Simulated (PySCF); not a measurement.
## Electronic structure of H₁₁N₂Si₄ (SMILES N[SiH][SiH2]N([SiH3])[SiH3]) (doublet) in real space

```yaml
atoms:
  - { symbol: N, position_ang: [3.5662, -0.2483, -0.4003] }
  - { symbol: Si, position_ang: [2.0725, -0.4768, 0.4620] }
  - { symbol: Si, position_ang: [0.3658, -0.0437, -0.9788] }
  - { symbol: N, position_ang: [-1.0630, 0.0539, 0.0486] }
  - { symbol: Si, position_ang: [-2.1559, -1.2863, 0.1604] }
  - { symbol: Si, position_ang: [-1.5176, 1.5887, 0.7105] }
  - { symbol: H, position_ang: [4.4425, -0.2254, 0.0941] }
  - { symbol: H, position_ang: [3.6951, -0.6876, -1.2973] }
  - { symbol: H, position_ang: [2.3595, 0.3449, 1.6574] }
  - { symbol: H, position_ang: [0.2532, 1.1300, -1.8728] }
  - { symbol: H, position_ang: [0.1653, -1.1929, -1.8824] }
  - { symbol: H, position_ang: [-2.7866, -1.2484, 1.4778] }
  - { symbol: H, position_ang: [-1.3585, -2.5024, 0.0093] }
  - { symbol: H, position_ang: [-3.1763, -1.2130, -0.8906] }
  - { symbol: H, position_ang: [-2.4000, 2.3188, -0.2057] }
  - { symbol: H, position_ang: [-0.2777, 2.3419, 0.9122] }
  - { symbol: H, position_ang: [-2.1915, 1.3584, 1.9856] }
```

Geometry: GFN2-xTB.

Method: UKS B3LYP, pcH-1 on H N Si, non-relativistic, mean-field spin-orbit, GIAO (PySCF).

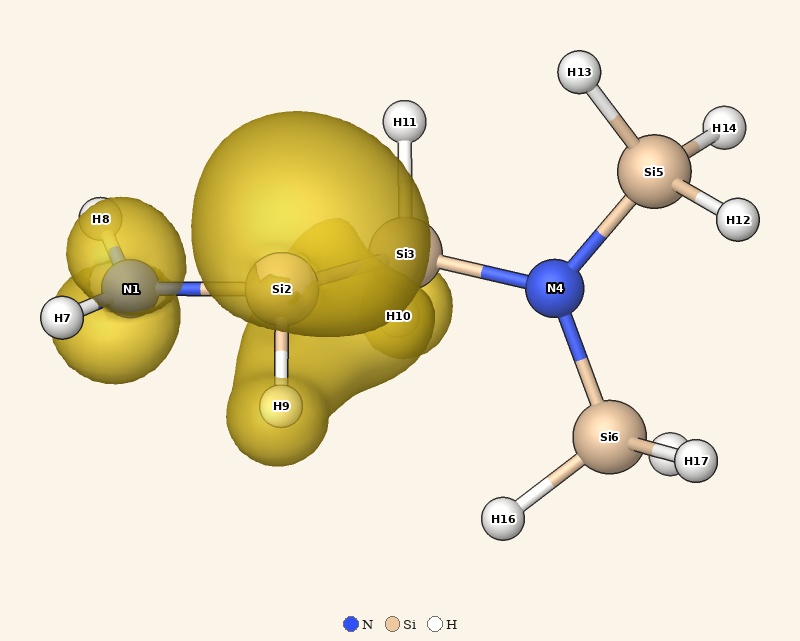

Figure 1. Isosurfaces of the spin density at +0.015 (yellow) and −0.015 e/Å³ (cyan), seen across its widest extent.

Which atoms carry the spin?

Answer. The unpaired spin (1 electron) lies mostly on Si2 (about 0.6), N1 (about 0.2) and Si3 (about 0.1), in electrons by Hirshfeld's partition. Only one sign reaches the isovalue.

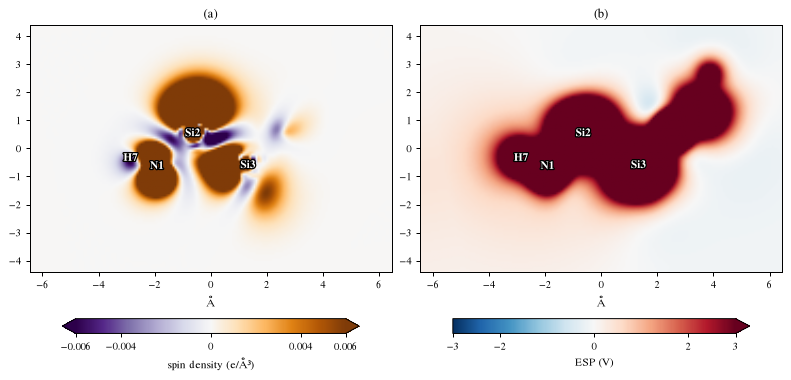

Figure 2. (a) spin density (α minus β); (b) electrostatic potential on the plane of atoms N1, Si2 and Si3.

Describe what can be read from this map.

Answer.
- Atoms in the plane: N, Si and H.
- In this plane, outside the dense part of the molecule, the potential is most negative (−0.5 V) near N4, which lies off the plane.

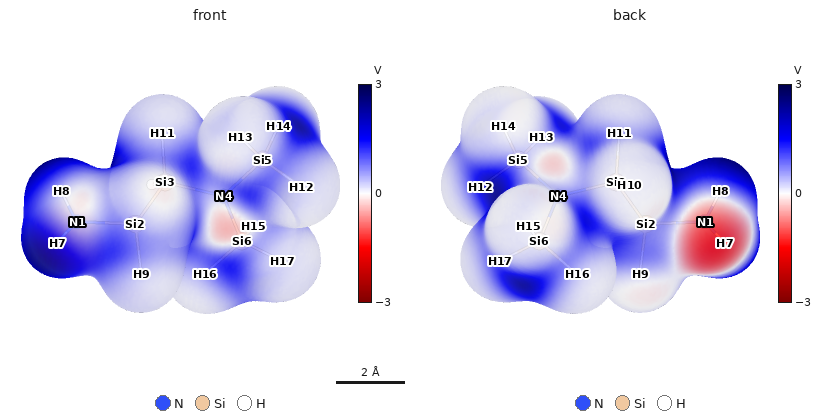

Figure 3. The molecular electrostatic potential painted on the density surface at 0.004 e/bohr³, seen from the front and from behind; red is negative and blue positive.

Which sites attract a positive test charge, and which a negative one?

Answer. A positive charge is drawn to the negative regions and a negative charge to the positive ones. The most negative region (about −1.2 V) lies over N1, the most positive (about +2.5 V) over Si3, H7 and H8. N1 is a likely acceptor of a hydrogen bond.

Run time: the PySCF run behind this (17 atoms in its input) needed 2.1 min of wall time on one thread of Arm Neoverse V2, with a peak memory of 1 GiB. The host was shared, so the time is rough.
